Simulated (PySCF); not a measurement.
**CH$_{9}$B$_{2}$N$_{3}$Si (SMILES BN1[SiH2]CNB1N): density, localisation and related maps**

```yaml
atoms:
  - { symbol: B, position_ang: [2.0568, 0.7753, -0.4266] }
  - { symbol: N, position_ang: [0.8164, 0.1542, -0.2443] }
  - { symbol: Si, position_ang: [0.4105, -1.4253, -0.8738] }
  - { symbol: C, position_ang: [-1.3659, -1.4169, -0.1689] }
  - { symbol: N, position_ang: [-1.4551, -0.1372, 0.5038] }
  - { symbol: B, position_ang: [-0.3388, 0.7147, 0.4906] }
  - { symbol: N, position_ang: [-0.3277, 1.9691, 1.1137] }
  - { symbol: H, position_ang: [2.2750, 1.8405, 0.0171] }
  - { symbol: H, position_ang: [2.8881, 0.2113, -1.0369] }
  - { symbol: H, position_ang: [0.4341, -1.4509, -2.3412] }
  - { symbol: H, position_ang: [1.2482, -2.4780, -0.2867] }
  - { symbol: H, position_ang: [-2.1326, -1.4985, -0.9484] }
  - { symbol: H, position_ang: [-1.5476, -2.2372, 0.5354] }
  - { symbol: H, position_ang: [-2.3338, 0.0669, 0.9509] }
  - { symbol: H, position_ang: [0.4760, 2.5676, 1.0965] }
  - { symbol: H, position_ang: [-1.1114, 2.3534, 1.6076] }
```

Geometry: GFN2-xTB.

These are results of PySCF 2.14.0, CAM-B3LYP/def2-SVPD, SCF density, gas phase, not measurements.

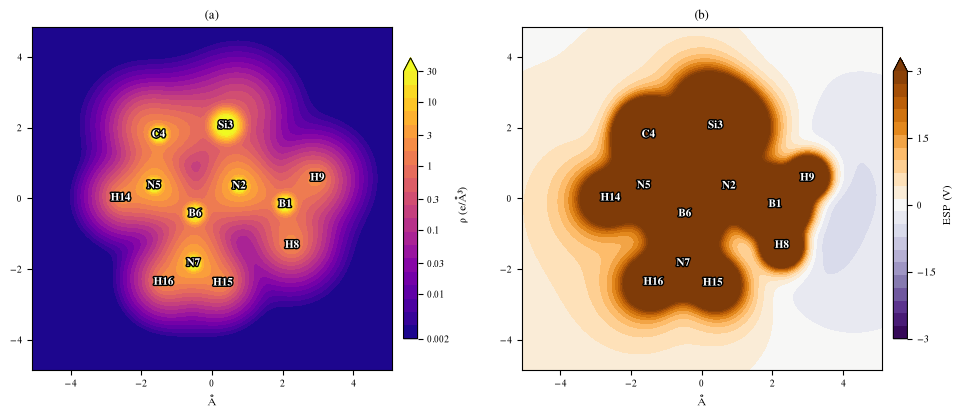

Figure 1. (a) total electron density; (b) molecular electrostatic potential on the plane of atoms N5, B6 and N7.

Describe what can be read from this map.

- The plane passes through B, N, Si, C and H nuclei.
- B–N (1.40 Å): ρ at the midpoint is about 1.9 e/Å³.
- C–N (1.45 Å): the density is about 1.9 e/Å³ at the midpoint.
- Si–N (1.75 Å): ρ is about 1.1 e/Å³ halfway.
- C–Si (1.91 Å): ρ is about 0.94 e/Å³ halfway.
- N–H (1.00 Å): ρ is about 2.9 e/Å³ halfway.
- In this plane, outside the dense part of the molecule, the potential is most negative (−0.6 V) near H9.

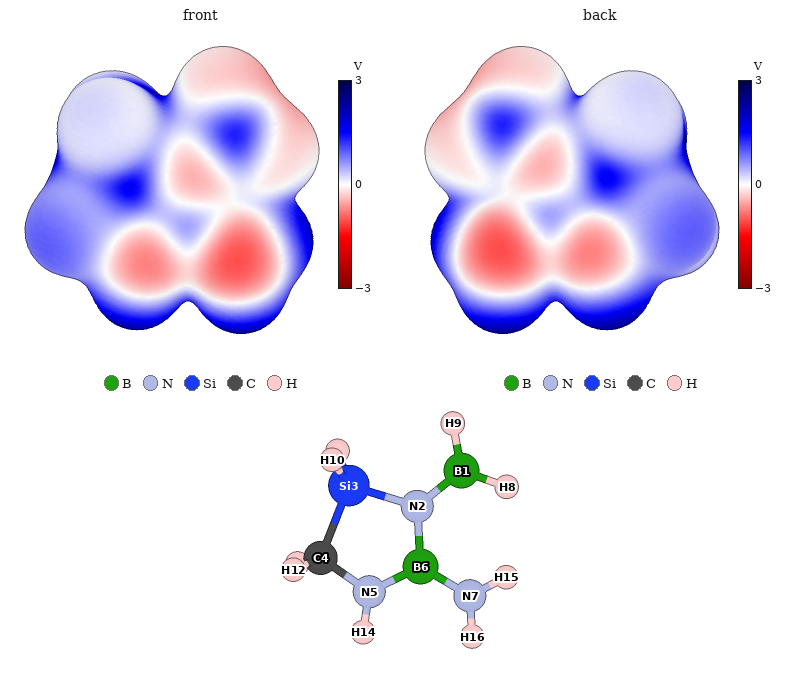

Figure 2. The electrostatic potential painted on the density surface at 0.004 e/bohr³, seen from the front and from behind; red is negative and blue positive. The bare structure is drawn below in the same view.

Where is the surface potential most negative and most positive?

The most negative region (about −1.0 V) lies over N7, the most positive (about +2.4 V) over Si3, H14 and H16. N7 is a likely acceptor of a hydrogen bond.

Run time: the TDDFT CAM-B3LYP/def2-SVPD run behind this (16 atoms in its input) needed 33 s of wall time on one thread of Intel Xeon 6975P-C, with a peak memory of 0.99 GiB. The host was shared, so the time is rough.
